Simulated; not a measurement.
# Dielectric response of LiF (001) films, part 5 of 6

Wanted: ε of rocksalt LiF (001) by finite fields on slabs, and the band edges against the vacuum where run.

Plane-wave DFT, PBEsol, built-in PAW (the session's first sound run).

So far, gap on the k-mesh (eV): step 2 (relaxation, 6 atoms, units 3) 6.94; step 26 (atoms held, 12 atoms, units 6, field -0.05 V/Å) 6.65; step 28 (relaxing the film, 16 atoms, units 8) 6.98; step 29 (single point on the relaxed film, 16 atoms, units 8) 6.98; step 30 (atoms held, 16 atoms, units 8, field 0.05 V/Å) 6.56.

## (31) Single point, 16 atoms, units 8, field -0.05 V/Å

Input file input.yaml:

```yaml
crystal:
  lattice:
    - [2.84964033, 0.0, 0.0]
    - [0.0, 2.84964033, 0.0]
    - [0.0, 0.0, 32.105]
  atoms:
    - { symbol: Li, position: [0.5, 0.5, 0.2838875744] }
    - { symbol: F, position: [0.0, 0.0, 0.2818486726] }
    - { symbol: Li, position: [0.0, 0.0, 0.344289015] }
    - { symbol: F, position: [0.5, 0.5, 0.3446937896] }
    - { symbol: Li, position: [0.5, 0.5, 0.4067873607] }
    - { symbol: F, position: [0.0, 0.0, 0.4067191694] }
    - { symbol: Li, position: [0.0, 0.0, 0.4689036231] }
    - { symbol: F, position: [0.5, 0.5, 0.468917526] }
    - { symbol: Li, position: [0.5, 0.5, 0.5310963742] }
    - { symbol: F, position: [0.0, 0.0, 0.5310824744] }
    - { symbol: Li, position: [0.0, 0.0, 0.5932126374] }
    - { symbol: F, position: [0.5, 0.5, 0.5932808325] }
    - { symbol: Li, position: [0.5, 0.5, 0.6557109837] }
    - { symbol: F, position: [0.0, 0.0, 0.655306212] }
    - { symbol: Li, position: [0.0, 0.0, 0.7161124257] }
    - { symbol: F, position: [0.5, 0.5, 0.7181513292] }
kpoints:
  mp_grid: { grid: [10, 10, 1] }
hamiltonian:
  xc: pbesol
scf:
  occupations: { method: fixed }
  convergence: { dr2_threshold: 1.0e-10 }
efield:
  axis: 3
  dipole_correction: true
  ramp_position: 0.97
  ramp_width: 0.06
  amplitude: -0.05
output:
  write_potential: true
  write_density: true
  volumetric_format: npy
```

Command:

```
$ dft run input.yaml --threads 4 --pin off --max-ram 8192MiB --backend cpu --events-out ev --progress --plain --runs-dir out
```

Numbers of over 12 decimals in the logs are rounded to 6 here.

Log:

```text
[...]
Crystal: 16 atoms, lattice volume = 260.707 Å³
Basis set: ecut = 420 eV, 5135 PW (Γ)
Bands: 56, of which v1, the nominal top of the filled ones, is band 40 counted from 1 (39 counted from 0)
Symmetry: 8 space group operations
k-points: 21 of 100
[...]
k-point 0: bands = [... 36 lower, -3.5009, -3.4656, -3.2931, -3.2931, 3.4000, 3.9176, 4.3671, 5.2585, ... 12 higher]
  k-point 1: bands = [... 36 lower, -3.4946, -3.4767, -3.3705, -3.2807, 3.5787, 4.0960, 4.5511, 5.4431, ... 12 higher]
  k-point 2: bands = [... 36 lower, -3.5527, -3.4844, -3.4286, -3.2484, 4.1020, 4.6159, 5.0980, 5.9870, ... 12 higher]
  k-point 20: bands = [... 36 lower, -4.2813, -4.2740, -3.8931, -3.5588, 10.9351, 11.0701, 11.0701, 11.2162, ... 12 higher]
[key lines of the parts left out:]
SCF converged after 12 iterations
Free energy (F): -8052.081531 eV
Fermi energy:    -3.161087 eV
Dipole field:    D = -0.013464 V/Å  (p = -0.019398 e·Å, saw-weighted, corrected)
```

Elapsed: 21 s, on 4 threads of Arm Neoverse N1, shared host; peak memory 0.76 GiB; 81 s of CPU time.

The dipole is -0.0194 e·Å, and the gap on the mesh 6.561 eV.

## (32) Response with the atoms held, 16 atoms, units 8

This step: plane-wave DFT, PBEsol, built-in PAW; response to a field along the normal, atoms held.

Local field over the applied field, running mean. From the potentials at -0.05 and 0.05 V/Å; running mean over 2.015 Å, taken twice. Table of local field over applied field by z:

| z (Å) | local field over applied field |
| --- | --- |
| 6 | 0.987 |
| 8 | 0.699 |
| 10 | 0.466 |
| 12 | 0.481 |
| 14 | 0.480 |
| 16 | 0.480 |
| 18 | 0.480 |
| 20 | 0.481 |
| 22 | 0.467 |
| 24 | 0.674 |
| 26 | 0.983 |

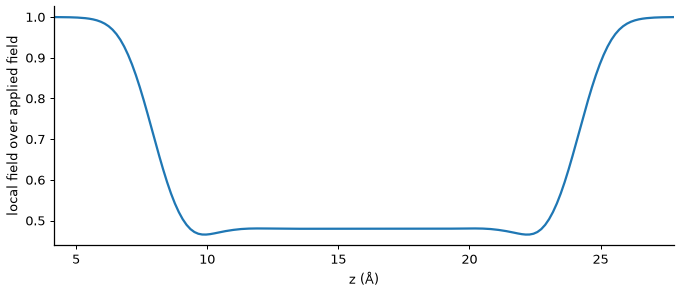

Local field over applied field, plotted against z.

The induced dipole is that of a conductor 8.65 Å thick.

## (33) Field on, atoms free, 16 atoms, units 8, field 0.05 V/Å

This step: plane-wave DFT, PBEsol, built-in PAW.

The same pair of relaxations in the field for this thickness.

Changes to input.yaml since step 31:

```diff
@@ -34,3 +34,6 @@
   ramp_width: 0.06
-  amplitude: -0.05
+  amplitude: 0.05
+relax:
+  f_tol: 0.0006
+  max_steps: 70
 output:
```

Log:

```text
[...]
Crystal: 16 atoms, lattice volume = 260.707 Å³
Basis set: ecut = 420 eV, 5135 PW (Γ), exchange–correlation on 40×40×432 points (8 copies of the dense FFT grid, shifted against one another)
Bands: 56, of which v1, the nominal top of the filled ones, is band 40 counted from 1 (39 counted from 0)
Symmetry: 8 space group operations
k-points: 21 of 100
[...]
- { symbol: Li, position: [0, 0.0, 0.468957] }
    - { symbol: F, position: [0.5, 0.5, 0.468872] }
    - { symbol: Li, position: [0.5, 0.5, 0.531148] }
    - { symbol: F, position: [0, 0.0, 0.531031] }
    - { symbol: Li, position: [0, 0.0, 0.593261] }
    - { symbol: F, position: [0.5, 0.5, 0.593229] }
    - { symbol: Li, position: [0.5, 0.5, 0.655753] }
    - { symbol: F, position: [0, 0.0, 0.655261] }
    - { symbol: Li, position: [0, 0.0, 0.716178] }
    - { symbol: F, position: [0.5, 0.5, 0.718079] }
[key lines of the parts left out:]
SCF converged after 5 iterations
Free energy (F): -8052.081687 eV
Fermi energy:    -3.292841 eV
Dipole field:    D = 0.023024 V/Å  (p = 0.033172 e·Å, saw-weighted, corrected)
```

The job ended after 45 s (4 threads; peak memory 0.69 GiB).

The relaxation took 4 steps and lowered the energy by 3.4e-4 eV; the largest force on the free atoms ends at 4.4e-4 eV/Å.

The dipole is 0.0332 e·Å, and the gap on the mesh 6.844 eV.

## (34) Field on, atoms free, 16 atoms, units 8, field -0.05 V/Å

The opposite sign, again from the field-free geometry; the difference of the two cancels what relaxes without a field.

Changes to input.yaml since step 33:

```diff
@@ -34,3 +34,3 @@
   ramp_width: 0.06
-  amplitude: 0.05
+  amplitude: -0.05
 relax:
```

Log:

```text
[...]
Crystal: 16 atoms, lattice volume = 260.707 Å³
Basis set: ecut = 420 eV, 5135 PW (Γ), exchange–correlation on 40×40×432 points (8 copies of the dense FFT grid, shifted against one another)
Bands: 56, of which v1, the nominal top of the filled ones, is band 40 counted from 1 (39 counted from 0)
Symmetry: 8 space group operations
k-points: 21 of 100
[...]
- { symbol: Li, position: [0, 0.0, 0.468852] }
    - { symbol: F, position: [0.5, 0.5, 0.468969] }
    - { symbol: Li, position: [0.5, 0.5, 0.531043] }
    - { symbol: F, position: [0, 0.0, 0.531128] }
    - { symbol: Li, position: [0, 0.0, 0.593153] }
    - { symbol: F, position: [0.5, 0.5, 0.593328] }
    - { symbol: Li, position: [0.5, 0.5, 0.655654] }
    - { symbol: F, position: [0, 0.0, 0.655349] }
    - { symbol: Li, position: [0, 0.0, 0.716059] }
    - { symbol: F, position: [0.5, 0.5, 0.718226] }
[key lines of the parts left out:]
SCF converged after 5 iterations
Free energy (F): -8052.081687 eV
Fermi energy:    -3.292842 eV
Dipole field:    D = -0.023024 V/Å  (p = -0.033172 e·Å, saw-weighted, corrected)
```

Elapsed: 45 s, on 4 threads; peak memory 0.7 GiB.

The relaxation took 4 steps and lowered the energy by 3.4e-4 eV; the largest force on the free atoms ends at 4.4e-4 eV/Å.

The dipole is -0.0332 e·Å, and the gap on the mesh 6.844 eV.

## (35) Response with the atoms relaxed, 16 atoms, units 8

This step: plane-wave DFT, PBEsol, built-in PAW; response to a field along the normal, atoms relaxed.

Local field over the applied field, running mean. From the potentials at -0.05 and 0.05 V/Å; running mean over 2.015 Å, taken twice. Local field over applied field against z:

| z (Å) | local field over applied field |
| --- | --- |
| 6 | 0.984 |
| 8 | 0.491 |
| 10 | 0.0591 |
| 12 | 0.126 |
| 14 | 0.110 |
| 16 | 0.115 |
| 18 | 0.110 |
| 20 | 0.125 |
| 22 | 0.0634 |
| 24 | 0.446 |
| 26 | 0.979 |

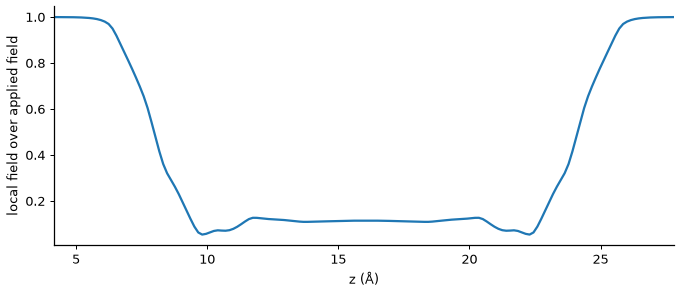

Local field over applied field against z.

The induced dipole is that of a conductor 14.78 Å thick.

## (36) Relaxation, 20 atoms, units 10

This step: plane-wave DFT, PBEsol, built-in PAW.

System of this step: LiF (001), 10 units. The cell holds 20 atoms: 10 Li and 10 F. Cell: a = 2.850 Å, b = 2.850 Å, c = 36.135 Å, α = 90.0°, β = 90.0°, γ = 90.0°. It derives from LiF (rocksalt LiF). Vacuum lies along c.

The next thickness, treated alike, so that differences show the interior and the faces cancel.

Input file input.yaml:

```yaml
crystal:
  lattice:
    - [2.84964033, 0.0, 0.0]
    - [0.0, 2.84964033, 0.0]
    - [0.0, 0.0, 36.135]
  atoms:
    - { symbol: Li, position: [0.5, 0.5, 0.2490660025] }
    - { symbol: F, position: [0.0, 0.0, 0.2490660025] }
    - { symbol: Li, position: [0.0, 0.0, 0.304829113] }
    - { symbol: F, position: [0.5, 0.5, 0.304829113] }
    - { symbol: Li, position: [0.5, 0.5, 0.3605922236] }
    - { symbol: F, position: [0.0, 0.0, 0.3605922236] }
    - { symbol: Li, position: [0.0, 0.0, 0.4163553342] }
    - { symbol: F, position: [0.5, 0.5, 0.4163553342] }
    - { symbol: Li, position: [0.5, 0.5, 0.4721184447] }
    - { symbol: F, position: [0.0, 0.0, 0.4721184447] }
    - { symbol: Li, position: [0.0, 0.0, 0.5278815553] }
    - { symbol: F, position: [0.5, 0.5, 0.5278815553] }
    - { symbol: Li, position: [0.5, 0.5, 0.5836446658] }
    - { symbol: F, position: [0.0, 0.0, 0.5836446658] }
    - { symbol: Li, position: [0.0, 0.0, 0.6394077764] }
    - { symbol: F, position: [0.5, 0.5, 0.6394077764] }
    - { symbol: Li, position: [0.5, 0.5, 0.695170887] }
    - { symbol: F, position: [0.0, 0.0, 0.695170887] }
    - { symbol: Li, position: [0.0, 0.0, 0.7509339975] }
    - { symbol: F, position: [0.5, 0.5, 0.7509339975] }
kpoints:
  mp_grid: { grid: [10, 10, 1] }
hamiltonian:
  xc: pbesol
scf:
  occupations: { method: fixed }
  convergence: { dr2_threshold: 1.0e-09 }
efield:
  axis: 3
  dipole_correction: true
  ramp_position: 0.97
  ramp_width: 0.06
relax:
  f_tol: 0.003
  max_steps: 100
output:
  write_potential: true
  write_density: true
  volumetric_format: npy
```

Log:

```text
[...]
Crystal: 20 atoms, lattice volume = 293.432 Å³
Basis set: ecut = 420 eV, 5765 PW (Γ), exchange–correlation on 40×40×486 points (8 copies of the dense FFT grid, shifted against one another)
Bands: 70, of which v1, the nominal top of the filled ones, is band 50 counted from 1 (49 counted from 0)
Symmetry: 8 space group operations
k-points: 21 of 100
[...]
- { symbol: F, position: [0.5, 0.5, 0.527621] }
    - { symbol: Li, position: [0.5, 0.5, 0.582869] }
    - { symbol: F, position: [0, 0.0, 0.582859] }
    - { symbol: Li, position: [0, 0.0, 0.638060] }
    - { symbol: F, position: [0.5, 0.5, 0.638118] }
    - { symbol: Li, position: [0.5, 0.5, 0.693586] }
    - { symbol: F, position: [0, 0.0, 0.693225] }
    - { symbol: Li, position: [0, 0.0, 0.747243] }
    - { symbol: F, position: [0.5, 0.5, 0.749060] }
[key lines of the parts left out:]
SCF converged after 7 iterations
Free energy (F): -10065.193345 eV
Fermi energy:    -2.846249 eV
Dipole field:    D = -0.000000 V/Å  (p = -0.000000 e·Å, saw-weighted, corrected)
Work function:   Φ+ = 7.6848 eV   Φ− = 7.6847 eV
```

Run time: 88 s. Hardware: 4 threads; peak memory 0.85 GiB; 5.7 min of CPU time.

Running mean over 2.015 Å of the planar mean; the ramp of the sawtooth is left out. The electron's electrostatic potential energy less the highest filled level by z:

| z (Å) | electron's electrostatic potential energy less the highest filled level (eV) |
| --- | --- |
| 5.0 | 7.68 |
| 7.5 | 7.16 |
| 10.0 | 0.523 |
| 12.5 | 0.648 |
| 15.0 | 0.697 |
| 17.5 | 0.669 |
| 20.0 | 0.590 |
| 22.5 | 0.644 |
| 25.0 | 0.658 |
| 27.5 | 1.41 |
| 30.0 | 7.68 |
| 32.5 | 7.68 |

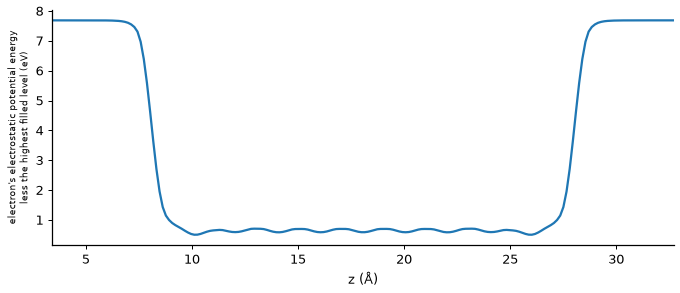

Electron's electrostatic potential energy less the highest filled level against z.

The relaxation took 5 steps and lowered the energy by 0.026 eV; the largest force on the free atoms ends at 0.0020 eV/Å.

The gap is 6.99 eV, with the valence edge 7.68 eV and the conduction edge 0.70 eV under the upper vacuum level.

## (37) The series together

Times are for 4 threads of Arm Neoverse N1, shared host. The series side by side:

| no. | units | gap by band count (eV) | ionisation energy, upper face (eV) | electron affinity, upper face (eV) | time | memory (GiB) |
| --- | --- | --- | --- | --- | --- | --- |
| 1 | 3 | 6.940 | 7.663 | 0.7233 | 15 s | 0.41 |
| 2 | 4 | 6.980 | 7.686 | 0.7056 | 21 s | 0.46 |
| 3 | 5 | 6.982 | 7.683 | 0.7008 | 25 s | 0.53 |
| 4 | 6 | 6.984 | 7.683 | 0.6994 | 33 s | 0.59 |
| 5 | 8 | 6.985 | 7.684 | 0.6990 | 56 s | 0.71 |
| 6 | 10 | 6.986 | 7.685 | 0.6991 | 88 s | 0.85 |

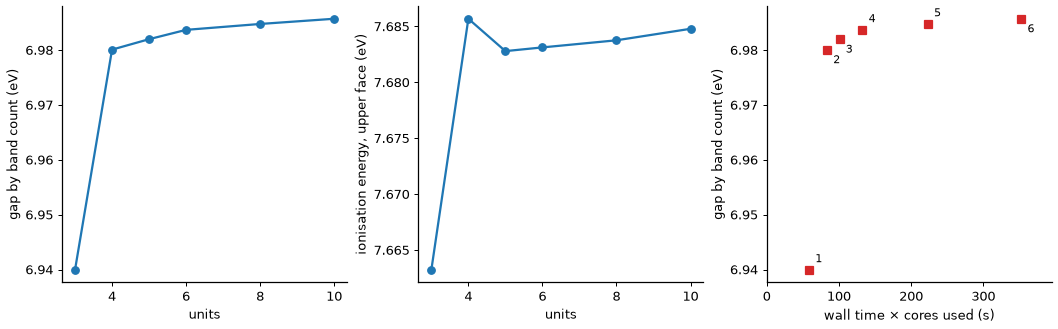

The series as plots; the last panel sets the first result against cost, with the runs numbered as in the table.

The valence density, planar mean (3) oscillates, so the rows of the table below give means over windows of 2.5 Å about each position, cut where the curve ends. Its maxima inside the range that stand out by 2 % of the span (Å: e/Å³): 9.0: 1.49, 11.0: 1.54, 13.1: 1.49. Its minima: 10.0: 0.111, 12.0: 0.111.

The runs together. Table of valence density, planar mean by z; means over each step:

| z (Å) | 3 (e/Å³) | 4 (e/Å³) | 5 (e/Å³) | 6 (e/Å³) | 8 (e/Å³) | 10 (e/Å³) |
| --- | --- | --- | --- | --- | --- | --- |
| 5.0 | 1.6e-5 | 1.6e-5 | 1.6e-5 | 1.5e-5 | 1.4e-5 | 1.4e-5 |
| 7.5 | 0.108 | 0.107 | 0.102 | 0.0988 | 0.0924 | 0.0859 |
| 10.0 | 0.757 | 0.751 | 0.752 | 0.750 | 0.749 | 0.746 |
| 12.5 | 0.597 | 0.605 | 0.607 | 0.612 | 0.618 | 0.625 |
| 15.0 | 0.0168 | 0.505 | 0.521 | 0.522 | 0.521 | 0.522 |
| 17.5 | 3.6e-6 | 0.00278 | 0.480 | 0.587 | 0.581 | 0.575 |
| 20.0 | 0 | 0 | 5.0e-4 | 0.386 | 0.751 | 0.749 |

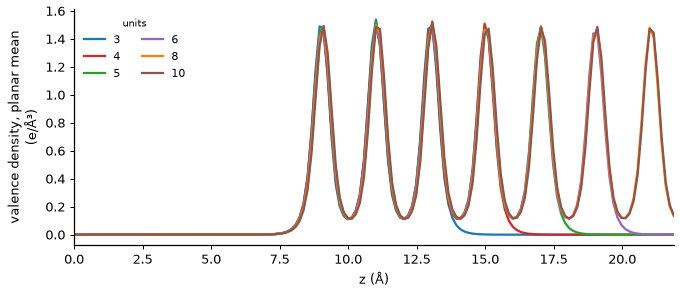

Valence density, planar mean against z.

## (38) The relaxed film, single point, 20 atoms, units 10

The next thickness, treated alike, so that differences show the interior and the faces cancel.

Input file input.yaml:

```yaml
crystal:
  lattice:
    - [2.84964033, 0.0, 0.0]
    - [0.0, 2.84964033, 0.0]
    - [0.0, 0.0, 36.135]
  atoms:
    - { symbol: Li, position: [0.5, 0.5, 0.2527571394] }
    - { symbol: F, position: [0.0, 0.0, 0.2509402934] }
    - { symbol: Li, position: [0.0, 0.0, 0.3064142227] }
    - { symbol: F, position: [0.5, 0.5, 0.3067750076] }
    - { symbol: Li, position: [0.5, 0.5, 0.3619400805] }
    - { symbol: F, position: [0.0, 0.0, 0.3618821878] }
    - { symbol: Li, position: [0.0, 0.0, 0.4171309017] }
    - { symbol: F, position: [0.5, 0.5, 0.4171413575] }
    - { symbol: Li, position: [0.5, 0.5, 0.4723798491] }
    - { symbol: F, position: [0.0, 0.0, 0.472379122] }
    - { symbol: Li, position: [0.0, 0.0, 0.5276201472] }
    - { symbol: F, position: [0.5, 0.5, 0.5276208758] }
    - { symbol: Li, position: [0.5, 0.5, 0.5828690956] }
    - { symbol: F, position: [0.0, 0.0, 0.582858641] }
    - { symbol: Li, position: [0.0, 0.0, 0.6380599188] }
    - { symbol: F, position: [0.5, 0.5, 0.6381178116] }
    - { symbol: Li, position: [0.5, 0.5, 0.6935857789] }
    - { symbol: F, position: [0.0, 0.0, 0.6932249936] }
    - { symbol: Li, position: [0.0, 0.0, 0.7472428656] }
    - { symbol: F, position: [0.5, 0.5, 0.7490597101] }
kpoints:
  mp_grid: { grid: [10, 10, 1] }
hamiltonian:
  xc: pbesol
scf:
  occupations: { method: fixed }
  convergence: { dr2_threshold: 1.0e-09 }
efield:
  axis: 3
  dipole_correction: true
  ramp_position: 0.97
  ramp_width: 0.06
output:
  eigenvalues: true
  dos: { projected: true, e_range: [-7, 7] }
  write_potential: true
  write_density: true
  volumetric_format: npy
checkpoint:
  write: end10.run
  compress: false
  write_wavefunctions: false
```

Log:

```text
[...]
Crystal: 20 atoms, lattice volume = 293.432 Å³
Basis set: ecut = 420 eV, 5765 PW (Γ)
Bands: 70, of which v1, the nominal top of the filled ones, is band 50 counted from 1 (49 counted from 0)
Symmetry: 8 space group operations
k-points: 21 of 100
[...]
k-point 1: bands = [... 46 lower, -2.9904, -2.9886, -2.9440, -2.9331, 4.3189, 4.3315, 5.1821, 5.8221, ... 16 higher]
  k-point 2: bands = [... 46 lower, -3.0438, -3.0067, -2.9182, -2.9146, 4.8409, 4.8520, 5.7310, 6.3657, ... 16 higher]
  k-point 20: bands = [... 46 lower, -3.8112, -3.8112, -3.2436, -3.2436, 11.6308, 11.6308, 11.6782, 11.6782, ... 16 higher]
[key lines of the parts left out:]
SCF converged after 9 iterations
Free energy (F): -10065.193329 eV
Fermi energy:    -2.846166 eV
Dipole field:    D = -0.000000 V/Å  (p = -0.000000 e·Å, saw-weighted, corrected)
Work function:   Φ+ = 7.6849 eV   Φ− = 7.6848 eV
```

Elapsed: 31 s, on 4 threads; peak memory 0.94 GiB.

Running mean over 2.015 Å of the planar mean; the ramp of the sawtooth is left out. The electron's electrostatic potential energy less the highest filled level by z:

| z (Å) | electron's electrostatic potential energy less the highest filled level (eV) |
| --- | --- |
| 4 | 7.68 |
| 6 | 7.68 |
| 8 | 4.83 |
| 10 | 0.524 |
| 12 | 0.593 |
| 14 | 0.587 |
| 16 | 0.590 |
| 18 | 0.588 |
| 20 | 0.590 |
| 22 | 0.586 |
| 24 | 0.595 |
| 26 | 0.505 |
| 28 | 3.93 |
| 30 | 7.68 |
| 32 | 7.68 |

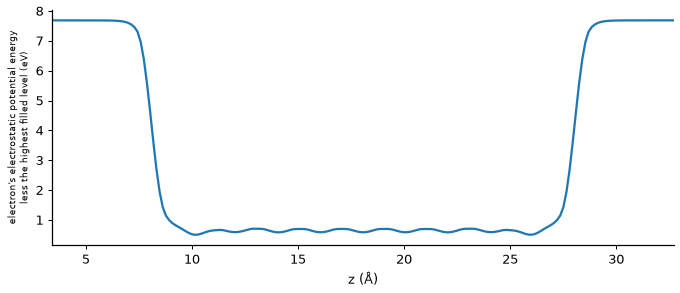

Electron's electrostatic potential energy less the highest filled level, plotted against z.

The gap is 6.99 eV, with the valence edge 7.68 eV and the conduction edge 0.70 eV under the upper vacuum level.

## (39) Single point, 20 atoms, units 10, field 0.05 V/Å

Changes to input.yaml since step 38:

```diff
@@ -32,3 +32,3 @@
   occupations: { method: fixed }
-  convergence: { dr2_threshold: 1.0e-09 }
+  convergence: { dr2_threshold: 1.0e-10 }
 efield:
@@ -38,5 +38,4 @@
   ramp_width: 0.06
+  amplitude: 0.05
 output:
-  eigenvalues: true
-  dos: { projected: true, e_range: [-7, 7] }
   write_potential: true
@@ -44,5 +43 @@
   volumetric_format: npy
-checkpoint:
-  write: end10.run
-  compress: false
-  write_wavefunctions: false
```

Log:

```text
[...]
Crystal: 20 atoms, lattice volume = 293.432 Å³
Basis set: ecut = 420 eV, 5765 PW (Γ)
Bands: 70, of which v1, the nominal top of the filled ones, is band 50 counted from 1 (49 counted from 0)
Symmetry: 8 space group operations
k-points: 21 of 100
[...]
k-point 0: bands = [... 46 lower, -2.9740, -2.9354, -2.7630, -2.7630, 3.8366, 4.4490, 4.8184, 5.7433, ... 16 higher]
  k-point 1: bands = [... 46 lower, -2.9676, -2.9473, -2.8404, -2.7506, 4.0153, 4.6275, 5.0023, 5.9286, ... 16 higher]
  k-point 2: bands = [... 46 lower, -3.0225, -2.9568, -2.8987, -2.7182, 4.5386, 5.1475, 5.5488, 6.4733, ... 16 higher]
  k-point 20: bands = [... 46 lower, -3.7508, -3.7427, -3.4587, -3.0285, 11.3710, 11.5040, 11.5040, 11.6509, ... 16 higher]
[key lines of the parts left out:]
SCF converged after 12 iterations
Free energy (F): -10065.193930 eV
Fermi energy:    -2.630819 eV
Dipole field:    D = 0.014834 V/Å  (p = 0.024054 e·Å, saw-weighted, corrected)
```

Run time: 34 s. Hardware: 4 threads; peak memory 0.92 GiB; 2.2 min of CPU time.

The dipole is 0.0241 e·Å, and the gap on the mesh 6.467 eV.

## (40) Atoms held, 20 atoms, units 10, field -0.05 V/Å

Changes to input.yaml since step 39:

```diff
@@ -38,3 +38,3 @@
   ramp_width: 0.06
-  amplitude: 0.05
+  amplitude: -0.05
 output:
```

Log:

```text
[...]
Crystal: 20 atoms, lattice volume = 293.432 Å³
Basis set: ecut = 420 eV, 5765 PW (Γ)
Bands: 70, of which v1, the nominal top of the filled ones, is band 50 counted from 1 (49 counted from 0)
Symmetry: 8 space group operations
k-points: 21 of 100
[...]
k-point 0: bands = [... 46 lower, -2.9740, -2.9354, -2.7630, -2.7630, 3.8366, 4.4490, 4.8184, 5.7433, ... 16 higher]
  k-point 1: bands = [... 46 lower, -2.9676, -2.9473, -2.8404, -2.7506, 4.0153, 4.6275, 5.0023, 5.9286, ... 16 higher]
  k-point 2: bands = [... 46 lower, -3.0226, -2.9568, -2.8987, -2.7182, 4.5386, 5.1475, 5.5488, 6.4733, ... 16 higher]
  k-point 20: bands = [... 46 lower, -3.7508, -3.7427, -3.4587, -3.0285, 11.3710, 11.5040, 11.5040, 11.6509, ... 16 higher]
[key lines of the parts left out:]
SCF converged after 12 iterations
Free energy (F): -10065.193930 eV
Fermi energy:    -2.630820 eV
Dipole field:    D = -0.014834 V/Å  (p = -0.024054 e·Å, saw-weighted, corrected)
```

Elapsed: 34 s, on 4 threads; peak memory 0.92 GiB; 2.2 min of CPU time.

The dipole is -0.0241 e·Å, and the gap on the mesh 6.467 eV.

(Part 5 of 6 ends here.)

[Logs are printed without paths, hosts, clocks, repeated set-up lines and the standing remarks that a program may print on its own settings, such as how far it seeks lower states.]

[Hosts, paths, dates, database ids (printed as entryN), source tags and the programs' standing remarks are cut or masked in the printed files.]

[Maps of the electrostatic potential energy from the program leave out the sawtooth potential of an applied field or a dipole correction, so their vacuum need not be flat; planar profiles and work functions include it.]
